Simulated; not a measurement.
# Amorphous Al₂O₃ at 3.05 g/cm³: density of states by PBEsol, PBE, r²SCAN and HSE06

Amorphous Al₂O₃ at 3.05 g/cm³. The cell has 90 atoms. It was melted and quenched with a classical force field, then relaxed with PBE. The same atoms were then run with PBEsol, PBE, r²SCAN and HSE06, each at the Γ point alone. Each curve has its zero at its own highest filled level.

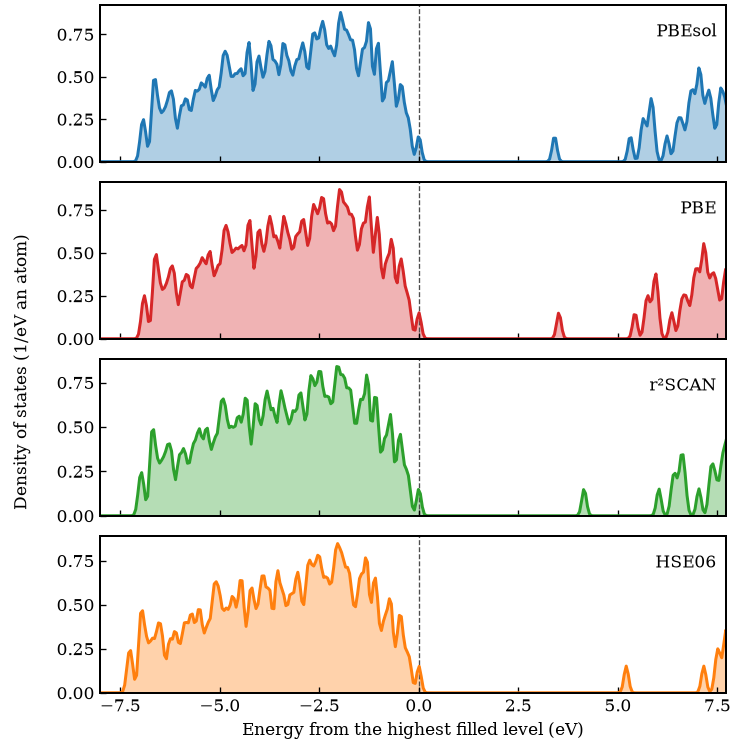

| functional | gap (eV) |
| --- | --- |
| PBEsol | 3.41 |
| PBE | 3.52 |
| r²SCAN | 4.15 |
| HSE06 | 5.21 |

The lone PBEsol peak at 3.4 eV is a single level: the Γ point catches only the bottom of that band here and with the other functionals, and more k-points would fill the empty stretch above it. From PBEsol to HSE06 the gap grows by 1.80 eV, from 3.41 to 5.21 eV.

Unless a measurement is named, the values are calculated.

What the underlying runs cost (SCF and DOS, Al2O3, 90 atoms, k-mesh 1×1×1), all on 4 threads of Arm Neoverse V1, shared host:

| level | cutoff | wall time |
| --- | --- | --- |
| PBE | 420 eV | 15 s |
| HSE06 | 420 eV | 2.8 min |
| r2SCAN | 500 eV | 37 s |
| PBEsol | 420 eV | 13 s |
